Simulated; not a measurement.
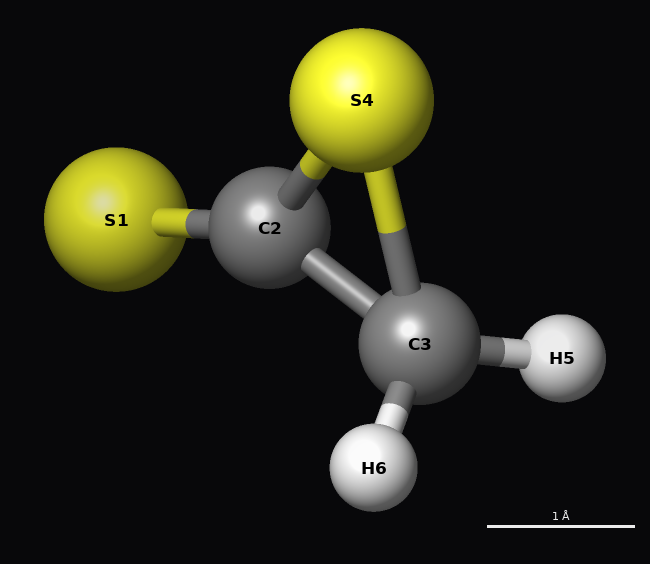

Atoms carry their numbers in the input. The geometry was computed by an optimisation with PBE0-D4/def2-TZVP. No frequency run is at hand to confirm it as a minimum.

### Which bond is the longest?

C3–S4, 1.835 Å.

### What is the dihedral angle S1–C2–S4–C3?

180° in size, that is anti.

Cost: a run of the PBE0-D4/def2-TZVP calculation behind this (6 atoms in its input) took 20 s of wall time on 2 threads of Intel Xeon Platinum 8259CL. The host was shared with other jobs. The program was a development build.
